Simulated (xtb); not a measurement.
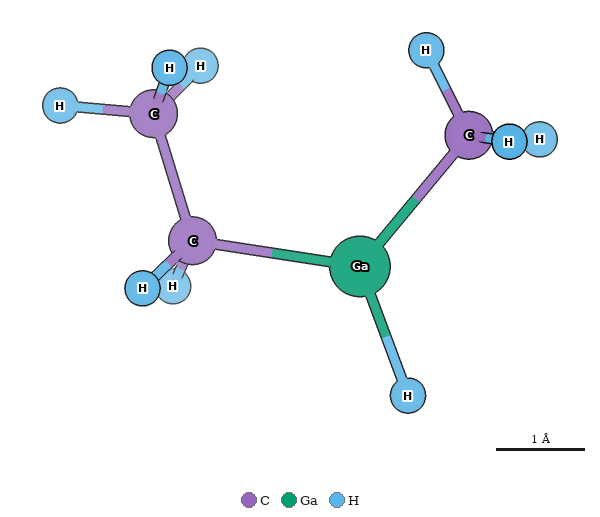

Figure 1. The structure (ball-and-stick view, seen at a tilt). Sticks mark near contacts. Bond lengths as drawn: C–C 1.52 Å, C–Ga 1.97 to 1.98 Å, C–H 1.09 to 1.10 Å and Ga–H 1.58 Å.

# Polarizability calculation, with input and output: C3H9Ga

The run: polarizability calculation of C3H9Ga, SMILES C[CH2][GaH][CH3]. Method and program: PTB (xtb 6.7.1 later snapshot).

The geometry comes from this level: PBE0-D4/def2-TZVP.

The input (struc.xyz)
```
13
C3H9Ga
C     -1.41510000     1.06590000     0.09590000
C     -0.29420000     0.79560000     1.09190000
Ga     1.08060000    -0.50340000     0.50880000
C      0.99400000    -1.38860000    -1.25110000
H     -1.96840000     0.15460000    -0.14740000
H     -2.14050000     1.79100000     0.47830000
H     -1.03060000     1.46240000    -0.84790000
H      0.22820000     1.72450000     1.35130000
H     -0.69920000     0.43150000     2.04400000
H      2.28180000    -0.84320000     1.47830000
H      0.12850000    -1.07780000    -1.83800000
H      0.95580000    -2.47430000    -1.12360000
H      1.89960000    -1.17290000    -1.82540000
```

Run as:
```bash
xtb --alpha --ptb -- struc.xyz > xtb.out
```

Log
```
* xtb version 6.7.1
   ID    Z sym.   atoms
    1    6 C      1, 2, 4
    2   31 Ga     3
    3    1 H      5-13

           -------------------------------------------------
          |                Calculation Setup                |
           -------------------------------------------------

          program call               : xtb --alpha --ptb -- struc.xyz
          coordinate file            : struc.xyz
          omp threads                :                     1

           -------------------------------------------------
          |                      P T B                      |
           -------------------------------------------------

                              @@@ @

          ...................................................
          :                      SETUP                      :
          :.................................................:
          :  # atomic orbitals                  97          :
          :  # shells                           47          :
          :  # electrons                        24          :
          :  # open shells                       0          :
          :  max. iterations                     2          :
          :  Hamiltonian                       PTB          :
          :  PC potential                    false          :
          :  electronic temp.          300.0000000     K    :
          :  -> integral cutoff          0.2500000E+02      :
          :  verbosity level                     2          :
          ...................................................

          --- Calculation progress: ---
              1st iteration...
              2nd iteration...
          --- Two-step SCF done. ---

           -------------------------------------------------
          |                Property Printout                |
           -------------------------------------------------

    * Orbital Energies and Occupations

         #    Occupation            Energy/Eh            Energy/eV
      -------------------------------------------------------------
         1        2.0000           -0.8803738             -23.9562
         2        2.0000           -0.7912644             -21.5314
         3        2.0000           -0.7314072             -19.9026
         4        2.0000           -0.6168108             -16.7843
         5        2.0000           -0.5343769             -14.5411
         6        2.0000           -0.5163858             -14.0516
         7        2.0000           -0.4909643             -13.3598
         8        2.0000           -0.4830559             -13.1446
         9        2.0000           -0.4801248             -13.0649
        10        2.0000           -0.4379948             -11.9184
        11        2.0000           -0.3714757             -10.1084
        12        2.0000           -0.3571123              -9.7175 (HOMO)
        13                          0.0455538               1.2396 (LUMO)
        14                          0.1339504               3.6450
        15                          0.2074427               5.6448
        16                          0.2367215               6.4415
        17                          0.2766982               7.5293
        18                          0.2972522               8.0886
        19                          0.3095006               8.4219
        20                          0.3232366               8.7957
        21                          0.3329997               9.0614
        22                          0.3464909               9.4285
        23                          0.3577710               9.7354
       ...                                ...                  ...
        97                        235.6816235            6413.2234
      -------------------------------------------------------------
                  HL-Gap            0.4026661 Eh           10.9571 eV
             Fermi-level            0.0000000 Eh            0.0000 eV

    * Atomic partial charges (q)     Shell populations (p)
    ------------------------------------------------------------------------------------
      #  sym   q                     1          2          3          4          5
    ------------------------------------------------------------------------------------
      1  C    -0.16297               0.53593    0.26591    2.20843    0.89453    0.25817
      2  C    -0.21672               0.54664    0.27933    2.17780    0.99386    0.21910
      3  Ga    0.44630               0.63278    0.24362    1.07191    0.26960    0.33580
      4  C    -0.29082               0.55778    0.29273    2.20327    1.09371    0.14333
      5  H     0.04610               0.67527    0.13748    0.14115
      6  H     0.04734               0.67682    0.13470    0.14114
      7  H     0.04609               0.67527    0.13748    0.14116
      8  H     0.02691               0.67322    0.13798    0.16189
      9  H     0.02684               0.67329    0.13799    0.16188
     10  H    -0.07087               0.73231    0.28994    0.04861
     11  H     0.03065               0.67078    0.13622    0.16235
     12  H     0.03562               0.66731    0.13262    0.16444
     13  H     0.03553               0.66743    0.13263    0.16440
    ------------------------------------------------------------------------------------
      total:   0.00000

Wiberg/Mayer (AO) data.
largest (>0.10) Wiberg bond orders for each atom

 ---------------------------------------------------------------------------
     #   Z sym  total        # sym  WBO       # sym  WBO       # sym  WBO
 ---------------------------------------------------------------------------
     1   6      4.003 --     2      0.996     7      0.990     5      0.990
                             6      0.988
     2   6      3.947 --     1      0.996     9      0.989     8      0.989
                             3      0.907
     3  31      2.876 --     4      0.912     2      0.907    10      0.902
     4   6      3.978 --    13      0.998    12      0.998    11      0.996
                             3      0.912
     5   1      1.010 --     1      0.990
     6   1      1.003 --     1      0.988
     7   1      1.010 --     1      0.990
     8   1      1.049 --     2      0.989
     9   1      1.049 --     2      0.989
    10   1      1.014 --     3      0.902
    11   1      1.040 --     4      0.996
    12   1      1.050 --     4      0.998
    13   1      1.050 --     4      0.998
 ---------------------------------------------------------------------------

Topologies differ in total number of bonds
Writing topology from bond orders to xtbtopo.mol

 --------------------------------------
    Molecular dipole moment (a.u.)
    X        Y        Z
 --------------------------------------
   -0.1887   0.0668  -0.1261
 --------------------------------------
    Total dipole moment (a.u. / Debye):
    0.2366   0.6013

 --------------------------------------
    Molecular quadrupole tensor: (a.u.)
         X         Y         Z
    X   -1.2744
    Y    3.5404    2.5021
    Z   -4.0907   -1.4152   -1.2277

 --------------------------------------
    Numerical polarizability tensor: (a.u.)
         X         Y         Z
    X   59.8731   -7.5046    2.0360
    Y   -7.5046   56.3483    6.0296
    Z    2.0360    6.0296   61.9557
 --------------------------------------
    Total isotropic dipole polarizability (a.u. / Å³):
   59.3923   8.8010

------------------------------------------------------------------------
------------------------------------------------------------------------
 total:
 *  cpu-time:     0 d,  0 h,  0 min,  0.064 sec
 * ratio c/w:     0.999 speedup
 SCF:
 *  cpu-time:     0 d,  0 h,  0 min,  0.062 sec
 * ratio c/w:     0.999 speedup
```

Standard error
```
normal termination of xtb
```

Summary

| quantity | value |
| --- | --- |
| outcome | converged |
| electrons treated | 24 |
| HOMO | −9.72 eV |
| LUMO | 1.24 eV |
| dipole moment | 0.60 D |
| hardware | 1 thread of Arm Neoverse N1, 98 GiB of memory available, shared host |
| peak memory | 0.074 GiB |
